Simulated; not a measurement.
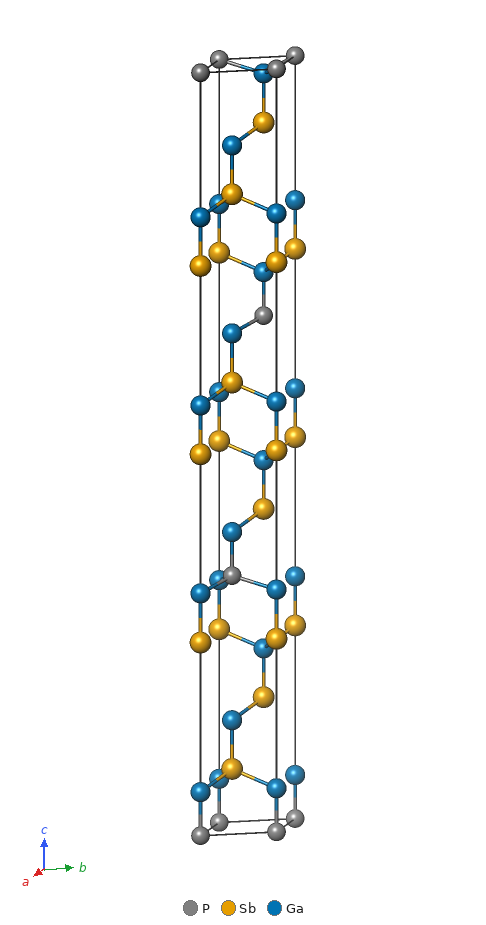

Ball-and-stick representation of a periodic structure, projected slightly off an axis. The edges of the conventional unit cell are marked.

Ga₄Sb₃P, space group R3m (No. 160), a = 4.226 Å, b = 4.226 Å, c = 41.348 Å, α = 90.00°, β = 90.00°, γ = 120.00°. It derives from a structure type filled with these elements by a generator (whether the compound takes this form wasn't checked). Earlier steps of the study, as a rule a relaxation of our own, may have changed the cell and positions, so they can lie some per cent off the listed ones. The program was used for an electronic-structure calculation on it.

This one geometry was computed with an electronic-structure code (DFT, plane waves, PAW) at three levels of theory: r2SCAN, PBE with spin-orbit coupling and PBE. It was relaxed beforehand with r2SCAN.

Q: Which level gives the highest pressure at this volume, and what does that say about its equilibrium volume?

A: Highest: PBE with spin-orbit coupling (2.0 GPa) and PBE (2.0 GPa), which points to the largest equilibrium volume. Lowest, with the smallest volume: r2SCAN (0.0 GPa). Levels within 0.5 GPa of each other can't be told apart.

Q: How does the band gap change with the level of theory?

A: r2SCAN: a metal; PBE: a metal; PBE with spin-orbit coupling: a gap of 0.09 eV, indirect.

Q: Collect the results in a table.

A:
| level | cutoff (eV) | k-mesh of the run's cell | gap (eV) | pressure (GPa) |
| --- | --- | --- | --- | --- |
| r2SCAN | 500 | 8×8×8 | metal | 0.0 |
| PBE with spin-orbit coupling | 420 | 8×8×8 | 0.09 | 2.0 |
| PBE | 420 | 8×8×8 | metal | 2.0 |

Gaps are taken on the k-mesh, the band path or extra points of each run.

Run times: 3 timed runs behind this (inputs of 8 atoms) took 38 s to 3.4 min of wall time each, on 4 threads of Arm Neoverse V2. Among them: PBE band structure, 38 s; r2SCAN single point, 48 s. Launch command: `dft run input.yaml --threads 4 --pin off --max-ram 6451MiB --backend cpu --events-out ev --progress --plain --runs-dir out`. The times give a sense of scale, and aren't a controlled comparison. The hosts were shared, so the times are rough. The program was a development build.
